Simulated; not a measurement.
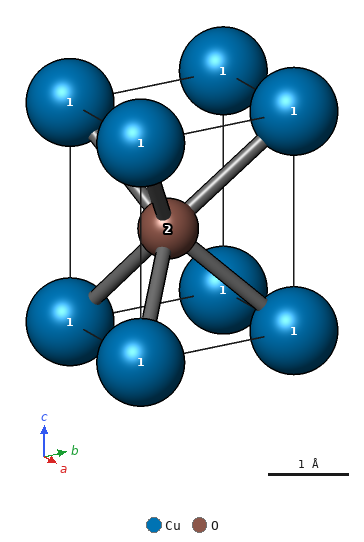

**Figure 1.** The structure as given in the input (ball-and-stick view of the cell of the calculation, seen slightly off an axis; atoms are numbered from 1 in the order of the input). An atom can appear more than once, as a periodic image.

# Single-point calculation, with input and output: CuO

The run: single-point calculation of CuO (P-6m2, 2 atoms in the cell). Method and program: DFT r2SCAN, scalar-relativistic, plane waves, PAW, spin-polarised.

The structure was made by swapping elements on the sites of another compound; it need not be a known phase. It belongs to a series of runs on one base structure; here: tungsten carbide type (P-6m2, No. 187). Figures and captions count atoms from 1; the log counts them from 0 in places.

## The input
```yaml
crystal:
  lattice:
    - [2.8912169321, 0.0, 0.0]
    - [-1.4456084661, 2.5038673111, 0.0]
    - [0.0, 0.0, 2.8199443722]
  atoms:
    - { symbol: Cu, position: [0.0, 0.0, 0.0], spin: 1.0 }
    - { symbol: O, position: [0.6666666667, 0.3333333333, 0.5] }
basis:
  ecutwfc: 500
kpoints:
  mp_grid: { grid: [6, 6, 6] }
hamiltonian:
  xc: r2scan
scf:
  occupations: { method: gaussian, width: 0.1 }
  lower_state_search: "off"
output:
  forces: true
  stress: true
  eigenvalues: true
  populations: true
magnetization:
  spin_polarized: true
```

Hardware: 1 thread of Arm Neoverse V2, 24 GiB of memory available, shared host.

Launch command:
```bash
dft run input.yaml --threads 1 --pin off --max-ram 3072MiB --backend cpu --events-out ev --progress --plain --runs-dir out
```

## The program's output
```
Engine: dft, aarch64-unknown-linux-gnu
Pseudopotentials: kind: paw
Pseudopotential: Cu, paw, valence charge 19, recommended cutoff 500 eV (meta_gga), Cu.paw
Pseudopotential: O, paw, valence charge 6, recommended cutoff 500 eV (meta_gga), O.paw
Functional definition: r2SCAN
  parameter k0 = 0.174
  parameter k1 = 0.065
  parameter a1 = 4.9479
  exchange = r2scan_x(k0 = k0, k1 = k1, a1 = a1)
  correlation = r2scan_c
Crystal: 2 atoms, lattice volume = 20.414 Å³
Basis set: ecut = 500 eV, 527 PW (Γ), exchange–correlation on 96×96×96 points (64 copies of the dense FFT grid, shifted against one another)
Bands: 17, of which v1, the nominal top of the filled ones, is band 13 counted from 1 (12 counted from 0)
Symmetry: 12 space group operations
Space group: P-6m2 (ITA 187), of the structure as read, at distance tolerance 2.7e-5 Å
Magnetic group: BNS 187.209 (UNI 1439), of the structure as read, at distance tolerance 2.7e-5 Å
k-points: 28 of 216 (time reversal used)
Non-local potential: Cu, projectors of the file, l = 0: 3, l = 1: 2, l = 2: 3, l = 3: 1
Non-local potential: O, projectors of the file, l = 0: 2, l = 1: 2, l = 2: 1
PAW form: soft (Blöchl's): semilocal exchange-correlation on the pseudo side does not see the compensation charge
PAW frozen core: Cu, regenerated for the run's functional (the file was generated under x = pbe(κ = 0.804, μ = 0.2195149727645171), c = pbe(β = 0.06672455060314922))
PAW frozen core: O, regenerated for the run's functional (the file was generated under x = pbe(κ = 0.804, μ = 0.2195149727645171), c = pbe(β = 0.06672455060314922))
PAW one-centre angular grid: Cu, 590 points (default); XC on 160 Gauss nodes
PAW one-centre angular grid: O, 302 points (default); XC on 160 Gauss nodes
Initial density: superposition of atomic densities (chi_scale 0.1, normalization cell, long waves kept (reshape's long-wave potential 0.00 eV rms))
Starting moments: Σ|m| = 1 μB on 1 of 2 sites
Initial wavefunctions: pseudopotential atomic-orbital guess
Functional: x = r2scan, c = r2scan; τ floored in thin density (d = 2e-4 eV/Å³)
iter 1 solved again at ethr=2.77e-3 eV; its pass at ethr=3.10e-3 eV (dr2=6.92e-1 eV) is discarded
SCF iter   1: F=-7197.229807 eV  HF=-7197.571338 eV  |F-HF|=3.42e-1  |Δ(HF+E_count)|=         —  Δρ=1.00e-1 (↑4.30e-2 ↓1.00e-1)  dr2=6.92e-1  dr2_τ=1.66e-2  dr2_m=8.24e-1  M=0.635 μB ∫|m|=0.648 μB  β_m=0.30  ethr=2.77e-3  ⟨swp⟩=1.0  Hψ=5783  notcnv=0
preconditioner: auto → none  [metal: Δε(μ)=0.023 eV  Ē_g=15.489 eV  σ=0.100 eV  W_gap=0.13  n_scr=8 (ndim 8)  ℏωp=33.9 eV  f_vac=0.000  D(μ)=1.89/eV (n_scr^D=20)  sad-step TF]
SCF iter   2: F=-7197.801939 eV  HF=-7197.626765 eV  |F-HF|=1.75e-1  |Δ(HF+E_count)|=   5.54e-2  Δρ=4.06e-2 (↑4.06e-2 ↓3.42e-2)  dr2=7.75e-2  dr2_τ=7.32e-3  dr2_m=2.09e-1  M=0.781 μB ∫|m|=0.797 μB  β_m=0.30  ethr=2.77e-3  ⟨swp⟩=2.3  Hψ=1669  notcnv=0  κ⁻¹=1.0e0(r=1)
SCF iter   3: F=-7197.844861 eV  HF=-7197.728204 eV  |F-HF|=1.17e-1  |Δ(HF+E_count)|=   1.01e-1  Δρ=2.94e-2 (↑2.71e-2 ↓2.94e-2)  dr2=3.15e-2  dr2_τ=3.19e-3  dr2_m=1.23e-1  M=0.819 μB ∫|m|=0.843 μB  β_m=0.30  ethr=3.10e-4  ⟨swp⟩=2.0  Hψ=2065  notcnv=0  defer=7  κ⁻¹=6.8e-3(r=2)
SCF iter   4: F=-7197.857236 eV  HF=-7197.832866 eV  |F-HF|=2.44e-2  |Δ(HF+E_count)|=   1.05e-1  Δρ=2.03e-2 (↑2.03e-2 ↓1.35e-2)  dr2=1.61e-2  dr2_τ=1.08e-3  dr2_m=5.04e-2  M=0.878 μB ∫|m|=0.910 μB  β_m=1.00  ethr=1.26e-4  ⟨swp⟩=2.0  Hψ=1860  notcnv=0  defer=7  κ⁻¹=1.1e-3(r=3)
SCF iter   5: F=-7197.877248 eV  HF=-7197.858747 eV  |F-HF|=1.85e-2  |Δ(HF+E_count)|=   2.59e-2  Δρ=8.80e-3 (↑7.43e-3 ↓8.80e-3)  dr2=5.41e-3  dr2_τ=8.04e-4  dr2_m=1.06e-2  M=0.947 μB ∫|m|=1.009 μB  β_m=1.00  ethr=6.46e-5  ⟨swp⟩=2.0  Hψ=2150  notcnv=0  defer=7  κ⁻¹=3.1e-5(r=4)
SCF iter   6: F=-7197.882985 eV  HF=-7197.867233 eV  |F-HF|=1.58e-2  |Δ(HF+E_count)|=   8.49e-3  Δρ=4.99e-3 (↑3.97e-3 ↓4.99e-3)  dr2=3.38e-3  dr2_τ=1.89e-4  dr2_m=2.65e-3  M=0.980 μB ∫|m|=1.059 μB  β_m=1.00  ethr=2.17e-5  ⟨swp⟩=2.1  Hψ=2012  notcnv=0  defer=8  κ⁻¹=2.0e-5(r=5)
SCF iter   7: F=-7197.886833 eV  HF=-7197.873805 eV  |F-HF|=1.30e-2  |Δ(HF+E_count)|=   6.57e-3  Δρ=2.12e-3 (↑2.12e-3 ↓1.87e-3)  dr2=1.89e-4  dr2_τ=5.76e-5  dr2_m=6.87e-4  M=0.992 μB ∫|m|=1.082 μB  β_m=0.30  ethr=1.35e-5  ⟨swp⟩=2.1  Hψ=1458  notcnv=0  defer=8  κ⁻¹=1.8e-7(r=6)
SCF iter   8: F=-7197.888312 eV  HF=-7197.880849 eV  |F-HF|=7.46e-3  |Δ(HF+E_count)|=   7.04e-3  Δρ=2.04e-3 (↑2.01e-3 ↓2.04e-3)  dr2=8.95e-6  dr2_τ=2.16e-5  dr2_m=7.59e-4  M=0.997 μB ∫|m|=1.090 μB  β_m=1.20  ethr=7.55e-7  ⟨swp⟩=2.0  Hψ=1639  notcnv=0  defer=8
Mixer restart at iter 8: flushing history
spin-set hold released at iteration 8 (site moments contracting): the magnetisation degrees of freedom join the quasi-Newton model from the next iteration; the mixer history was flushed
SCF iter   9: F=-7197.888956 eV  HF=-7197.883640 eV  |F-HF|=5.32e-3  |Δ(HF+E_count)|=   2.79e-3  Δρ=1.09e-3 (↑5.40e-4 ↓1.09e-3)  dr2=1.67e-4  dr2_τ=1.47e-5  dr2_m=8.91e-5  M=0.999 μB ∫|m|=1.100 μB  β_m=1.20  ethr=3.58e-8  ⟨swp⟩=2.8  Hψ=1834  notcnv=0  defer=8  κ⁻¹=1.0e0(r=1)
SCF iter  10: F=-7197.889375 eV  HF=-7197.886149 eV  |F-HF|=3.23e-3  |Δ(HF+E_count)|=   2.51e-3  Δρ=3.77e-4 (↑3.73e-4 ↓3.77e-4)  dr2=1.67e-5  dr2_τ=2.19e-6  dr2_m=1.77e-5  M=0.999 μB ∫|m|=1.105 μB  β_m=1.20  ethr=3.58e-8  ⟨swp⟩=2.4  Hψ=1735  notcnv=0  defer=8  κ⁻¹=5.4e-1(r=2)
SCF iter  11: F=-7197.889636 eV  HF=-7197.887836 eV  |F-HF|=1.80e-3  |Δ(HF+E_count)|=   1.69e-3  Δρ=3.34e-4 (↑2.03e-4 ↓3.34e-4)  dr2=1.65e-5  dr2_τ=6.07e-7  dr2_m=8.43e-6  M=1.000 μB ∫|m|=1.108 μB  β_m=1.20  ethr=3.58e-8  ⟨swp⟩=2.2  Hψ=1657  notcnv=0  defer=8  κ⁻¹=1.3e-2(r=3)
SCF iter  12: F=-7197.889788 eV  HF=-7197.889052 eV  |F-HF|=7.36e-4  |Δ(HF+E_count)|=   1.22e-3  Δρ=2.53e-4 (↑1.25e-4 ↓2.53e-4)  dr2=1.22e-5  dr2_τ=2.78e-7  dr2_m=3.63e-6  M=1.000 μB ∫|m|=1.111 μB  β_m=1.20  ethr=3.58e-8  ⟨swp⟩=2.1  Hψ=1648  notcnv=0  defer=8  κ⁻¹=9.0e-4(r=4)
SCF iter  13: F=-7197.889880 eV  HF=-7197.889867 eV  |F-HF|=1.25e-5  |Δ(HF+E_count)|=   8.15e-4  Δρ=2.81e-5 (↑2.81e-5 ↓2.49e-5)  dr2=1.86e-7  dr2_τ=9.65e-9  dr2_m=4.19e-8  M=1.000 μB ∫|m|=1.116 μB  β_m=1.20  ethr=3.58e-8  ⟨swp⟩=2.7  Hψ=1824  notcnv=0  defer=8  κ⁻¹=1.3e-4(r=5)
SCF iter  14: F=-7197.889882 eV  HF=-7197.889874 eV  |F-HF|=8.32e-6  |Δ(HF+E_count)|=   6.58e-6  Δρ=2.38e-5 (↑1.38e-5 ↓2.38e-5)  dr2=7.38e-8  dr2_τ=5.05e-9  dr2_m=2.75e-8  M=1.000 μB ∫|m|=1.116 μB  β_m=1.20  ethr=4.00e-10  ⟨swp⟩=6.3  Hψ=4252  notcnv=0  κ⁻¹=7.6e-5(r=6)
SCF iter  15: F=-7197.889884 eV  HF=-7197.889883 eV  |F-HF|=9.32e-7  |Δ(HF+E_count)|=   9.39e-6  Δρ=9.81e-6 (↑6.46e-6 ↓9.81e-6)  dr2=1.72e-8  dr2_τ=5.44e-10  dr2_m=4.68e-9  M=1.000 μB ∫|m|=1.116 μB  β_m=1.20  ethr=2.95e-10  ⟨swp⟩=5.1  Hψ=4100  notcnv=0  κ⁻¹=9.0e-6(r=7)
SCF iter  16: F=-7197.889884 eV  HF=-7197.889884 eV  |F-HF|=8.99e-8  |Δ(HF+E_count)|=   9.87e-7  Δρ=3.33e-6 (↑3.03e-6 ↓3.33e-6)  dr2=1.41e-9  dr2_τ=7.79e-11  dr2_m=5.62e-10  M=1.000 μB ∫|m|=1.115 μB  ethr=6.88e-11  ⟨swp⟩=5.0  Hψ=4000  notcnv=0
SCF 1 converged in 16 iterations: F = -7197.889884 eV  dr2 = 1.41e-9
  greatest PAW one-centre occupation: 1.000 electrons in one spin orbital (limit 2), on the Cu atom at site 0 (counted from 0), in its partial waves of l = 0
```

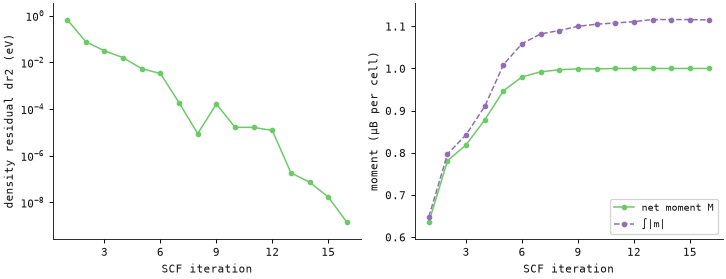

**Figure 2.** Convergence of the self-consistent field: density residual dr2 and magnetic moment against the SCF iteration. The residual comes down, with one marked jump up, by a factor of about 20, at step 9. The net moment goes from 0.6 to 1.0 μB per cell.

```
this state was not tested for a lower state beside it, because the mixer in use, unlike msr1, does not test its closes by its own steps (another_mixer; see scf.mixing.algorithm and scf.lower_state_search)
SCF converged after 16 iterations
Magnetization: 0.9999 μB (13.0000 up, 12.0000 down)
Absolute magnetization: 1.1138 μB (∫|ρ↑−ρ↓|, with the PAW one-centre terms)
Spin contamination: 0.0063 ħ² per cell (⟨S²⟩ above its minimum at these occupations)
Per-site moments (μB) at R_I (Å): [(0.5602957952601436, 0.9013290201543769), (0.4833158096574275, 0.9013290201543769)]
Free energy (F): -7197.889884 eV
Harris-Foulkes:  -7197.889884 eV  (|F-HF|=8.99e-8)
Internal energy: -7197.885562 eV  (E = F + TS)
E sigma→0 (E₀):  -7197.887723 eV
Entropy (-TS):   -0.004323 eV (-2.161 meV/atom)
Fermi energy:    11.309218 eV
--- Per-component energies (eV) ---
  E_band       = -458.558139
  E_kinetic    = 469.004749
  E_local      = -4774.773790  (includes V_loc(G=0)·N_el)
  E_nonlocal   = 448.767632
  E_hartree    = 2070.851152
  E_xc         = -154.267808
  E_vxc        = -225.316108  (∫ρ·V_xc dr)
  E_paw        = -1840.742384  (= ΣΔE_a)
  E_vpaw       = -532.917092  (= ΣTr[D̂ρ^β])
  E_aug_tail   = 0.001138  (compensation charges beyond the density's cutoff)
  E_vtau       = 14.973065  (kinetic-family band-sum trace: ∫τ·v_τ [+ j·A + Jᵃ·Aᵃ] dr)
  E_ewald      = -3416.393202
  E_core_change = -0.333049  (= ΣΔE_core)
  E_smearing   = -0.004323  (= −TS)
  E_closure    = 0.000000  (closes the sum)
  Σ components = -7197.889884   (vs F -7197.889884, Δ=0.00e0)
--- Forces (eV/Å), atoms counted from 1 ---
  atom   1  Cu     0.00000000     0.00000000     0.00000000
  atom   2  O      0.00000000     0.00000000     0.00000000
  max |Σ_I F_I| component: 7.40e-17 eV/Å
--- Stress (GPa, compression-positive) ---
       -9.843607      -0.000000       0.000000
       -0.000000      -9.843607       0.000000
        0.000000       0.000000     -22.318994
  P = ⅓ Tr σ = -14.0021 GPa (-140.021 kbar)
--- Band table (eV; the first three rows and the last of 56) ---
  k-point 0 ↑: bands = ["-105.0462", "-61.0307", "-60.7806", "-60.7806", "-8.9757", "7.4227", "7.4227", "8.0639", "8.2957", "8.9389", "8.9389", "10.5736", "10.5736", "12.4230", "26.9033", "28.2345", "28.2345"]
  k-point 1 ↑: bands = ["-105.0460", "-61.0346", "-60.7803", "-60.7803", "-8.7970", "6.4488", "7.5071", "7.5071", "8.7934", "8.8236", "8.8236", "10.5860", "10.5860", "13.7590", "25.0258", "28.8305", "28.8305"]
  k-point 2 ↑: bands = ["-105.0455", "-61.0424", "-60.7797", "-60.7797", "-8.4072", "4.5438", "7.6286", "7.6286", "8.7239", "8.7239", "9.2584", "10.5229", "10.5229", "16.0742", "21.8485", "30.5282", "30.5282"]
  k-point 27 ↓: bands = ["-104.0892", "-59.9443", "-59.9439", "-59.9349", "-6.4094", "6.0683", "6.3037", "7.6708", "9.3978", "9.8157", "10.3297", "11.0098", "12.4140", "17.8624", "18.9796", "24.6537", "26.7397"]
--- Löwdin populations: 2 sites ---
  site symbol       q [e]    m [muB]
     0     Cu     17.9534     0.4675
     1      O      6.9210     0.5405
  spilling = 0.005025 (of n_electrons = 25.000000)
```

## File populations.tsv
```
# site	symbol	l	j	q_up	q_dn
# orbitals = lowdin
# n_electrons = 25.000000
# spilling = 0.005025
0	Cu	0_3S	-	0.998767	0.998810
0	Cu	0_4S	-	0.233817	0.269779
0	Cu	1_3P	-	2.999366	2.999358
0	Cu	2_3D	-	4.978463	4.474994
1	O	0_2S	-	0.950616	0.946699
1	O	1_2P	-	2.780129	2.243588
```

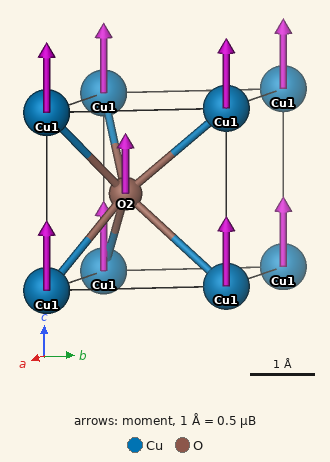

**Figure 3.** Magnetic moments of the sites as pink arrows (ball-and-stick view of the cell of the calculation, seen slightly off an axis; atoms are numbered from 1 in the order of the input); small moments hardly show. The run is collinear, so the axis drawn is arbitrary. Site moments: Cu1 (0.56 μB); O2 (0.48 μB). They are counted near the atoms and needn't add up to the moment of the cell.

## Key numbers

```csv
quantity,value
outcome,converged
space group (tolerance 0.01 Å),P-6m2 (187)
electrons treated,25
free energy,−7197.8899 eV
Fermi energy,11.309 eV
gap on the k-point mesh,none (metallic)
net moment of the cell,1.00 μB
integrated absolute moment,1.11 μB
pressure,−14.00 GPa
largest force (length of the vector),under 0.001 eV/Å
wall time,10 s
peak memory,0.34 GiB
```

## Notes

The electronic state found may not be the lowest one. The program warns: the state was not tested for a lower one.
